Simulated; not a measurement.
A series of calculations on C2H9NSi2

### Relaxation

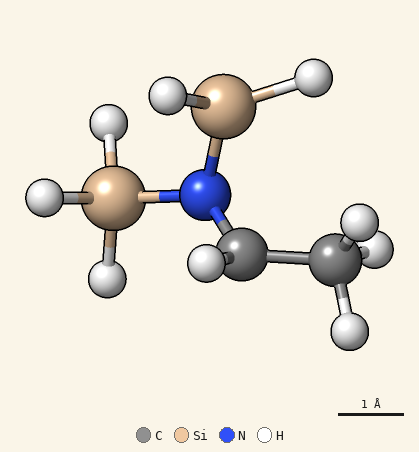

This is the input geometry for a relaxation of C2H9NSi2. A ball-and-stick model, seen at a tilt.

The run was meant to prepare an end point of a later path (torsion) calculation, from a guessed geometry; whether the relaxed structure still is that end point isn't judged here.

These are results of RKS B3LYP-D4/def2-SVP, not measurements.

Input file:
```yaml
crystal:
  periodic: [false, false, false]
  atoms:
    - { symbol: C, position_ang: [-1.6461, 0.9573, 0.6344] }
    - { symbol: C, position_ang: [-0.2865, 0.86, 0.1035] }
    - { symbol: Si, position_ang: [0.3154, -1.2469, 0.8245] }
    - { symbol: "N", position_ang: [0.2014, -0.3441, -0.4936] }
    - { symbol: Si, position_ang: [1.379, -0.5874, -1.6196] }
    - { symbol: H, position_ang: [-2.3972, 0.3856, 0.0678] }
    - { symbol: H, position_ang: [-1.7377, 0.7751, 1.6947] }
    - { symbol: H, position_ang: [-1.9769, 2.058, 0.4846] }
    - { symbol: H, position_ang: [0.428, 1.4333, 0.7598] }
    - { symbol: H, position_ang: [1.4412, -0.809, 1.7649] }
    - { symbol: H, position_ang: [-0.9013, -1.6098, 1.5858] }
    - { symbol: H, position_ang: [1.1097, 0.2166, -2.8053] }
    - { symbol: H, position_ang: [2.6169, -0.1108, -1.0302] }
    - { symbol: H, position_ang: [1.4412, -2.0069, -1.9425] }
basis:
  gaussian: { orbitals: def2-SVP }
hamiltonian:
  xc: b3lyp
  dispersion: d4
relax:
  f_tol: 0.015
  max_steps: 40
```

Run as
```bash
dft run input.yaml --threads 2 --pin off --max-ram 3072MiB --backend cpu --events-out ev --progress --plain --runs-dir out
```

Q: What does the optimiser find from here?

A: The largest move after the best rigid fit is that of H8, 1.15 Å. Largest moves by element: H 1.15 Å, C 0.76 Å, Si 0.59 Å, N 0.46 Å. Among the contacts that change: Si3–Si5 2.746 → 3.365 Å, C2–Si3 2.307 → 1.861 Å, Si3–N4 1.602 → 1.721 Å, N4–Si5 1.647 → 1.727 Å. New bonds form: C2–Si3 (2.31 → 1.86 Å). Among the angles between lasting bonds that change: Si3–N4–Si5 115.4° → 154.6°, C2–N4–Si3 98.9° → 70.4°, N4–Si3–H10 113.4° → 119.4°. After 19 accepted moves (21 points after the start) the energy has fallen by 2.768 eV. Largest force component: 5.4 eV/Å at the start, 0.011 eV/Å at the end. The line search rejected the trial steps at points 8, 18 of the run, counted from 0. The forces were under the threshold at step 19 (counted from 0), but the run went on from there.

The structure at the end:

```xyz
14

C    -1.5011    1.0821    0.3970
C    -0.1378    0.5383    0.7762
Si    0.1780   -1.1884    1.3944
N     0.4684   -0.4693   -0.1425
Si    1.2223   -0.3501   -1.6921
H    -2.2024    0.2732    0.1386
H    -1.9348    1.6637    1.2268
H    -1.4311    1.7519   -0.4787
H     0.5644    1.3258    1.1017
H     1.3280   -1.5055    2.2807
H    -0.9241   -2.1763    1.5199
H     0.2745    0.1612   -2.7307
H     2.3985    0.5788   -1.6820
H     1.6842   -1.7143   -2.0805
```

After the run, drawn alike:

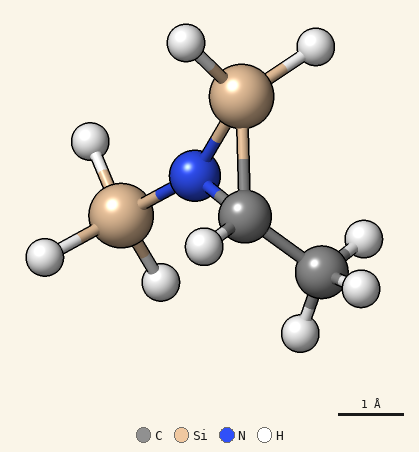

### Relaxation

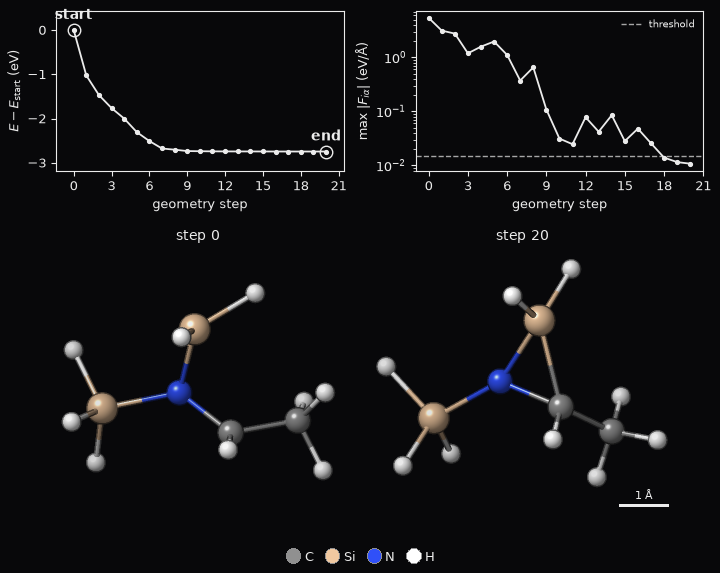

First and last geometry of a relaxation of C$_{2}$H$_{9}$NSi$_{2}$, with the history of the run. A ball-and-stick model, seen at a tilt.

The run was meant to prepare an end point of a later path (torsion) calculation, from a guessed geometry; whether the relaxed structure still is that end point isn't judged here.

Theory: RKS B3LYP-D4/def2-SVP. Settings: no spin polarisation; force threshold 0.015 eV/Å; at most 40 steps.

### What do the curves and the structures tell?

It converged. The energy falls by 2.746 eV in 20 geometry steps. Largest force component: 5.4 eV/Å at the start, 0.011 eV/Å at the end. The atom that moves furthest after the best rigid fit is an H atom (1.15 Å). Largest moves by element: H 1.15 Å, C 0.76 Å, Si 0.60 Å, N 0.46 Å. Near-neighbour distances that change, for instance: Si–Si 2.746 → 3.364 Å, C–Si 2.307 → 1.861 Å, N–Si 1.602 → 1.722 Å, N–Si 1.647 → 1.728 Å. New bonds form: C–Si (2.31 → 1.86 Å). Bond angles that change, for instance: Si–N–Si 115.4° → 154.4°, C–N–Si 98.9° → 70.4°, N–Si–H 113.4° → 119.4°.

### Path

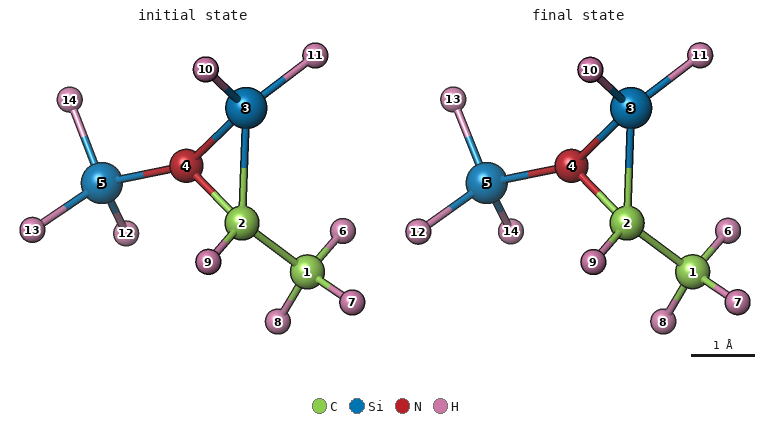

The two relaxed end points of a path for C2H9NSi2. The picture is a ball-and-stick view, seen at a tilt.

Theory: RKS B3LYP-D4/def2-SVP.

Run with 7 movable images; climbing image; force threshold 0.05 eV/Å; iteration limit 60.

Start:
```xyz
14

C    -1.4972    1.0841    0.4067
C    -0.1328    0.5373    0.7777
Si    0.1833   -1.1910    1.3915
N     0.4669   -0.4698   -0.1457
Si    1.2128   -0.3495   -1.6991
H    -2.2012    0.2767    0.1507
H    -1.9254    1.6650    1.2397
H    -1.4306    1.7551   -0.4683
H     0.5725    1.3230    1.1008
H     1.3374   -1.5115    2.2712
H    -0.9198   -2.1771    1.5212
H     0.2604    0.1652   -2.7318
H     2.3906    0.5774   -1.6937
H     1.6702   -1.7138   -2.0921
```

End:
```xyz
14

C    -1.6382    0.8926    0.3345
C    -0.2083    0.5783    0.7281
Si    0.3531   -1.0269    1.4845
N     0.5241   -0.4108   -0.1142
Si    1.2484   -0.3215   -1.6802
H    -2.2204   -0.0256    0.1587
H    -2.1416    1.4759    1.1225
H    -1.6714    1.4888   -0.5950
H     0.3797    1.4811    0.9702
H     1.5455   -1.1014    2.3687
H    -0.5975   -2.1441    1.7183
H     2.2596    0.7814   -1.7730
H     1.9219   -1.6257   -1.9450
H     0.2322   -0.0710   -2.7492
```

Question: Predict the minimum-energy path and its barrier.

Answer: The two ends have the same energy, and the highest point, image 4, lies 0.033 eV above the start. The motion is a rotation about the N4–Si5 bond by about 120°. No bond forms or breaks between the ends. Among the angles between lasting bonds that change up to the highest image: N4–Si5–H14 107.8° → 112.0°, N4–Si5–H12 111.7° → 108.1°. The band converged in 19 iterations, with a climbing image at the top.

Energies of the converged images:

```
image  path (Å)  E (eV)
    0      0.00   0.000
    1      0.56   0.003
    2      1.12   0.014
    3      1.67   0.026
    4      2.23   0.033
    5      2.88   0.026
    6      3.53   0.011
    7      4.19   0.002
    8      4.85   0.000
```

The geometry at the top of the path:

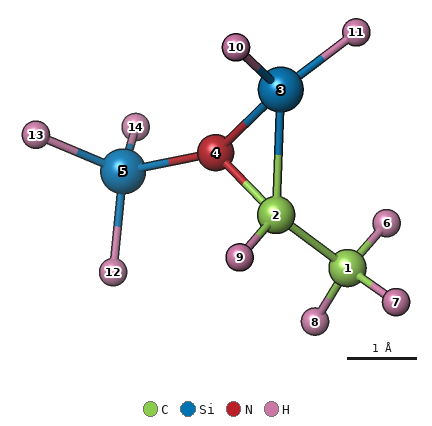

Cost: 7.9 min on 2 threads of Arm Neoverse V1 (shared host), peak memory 0.31 GiB.
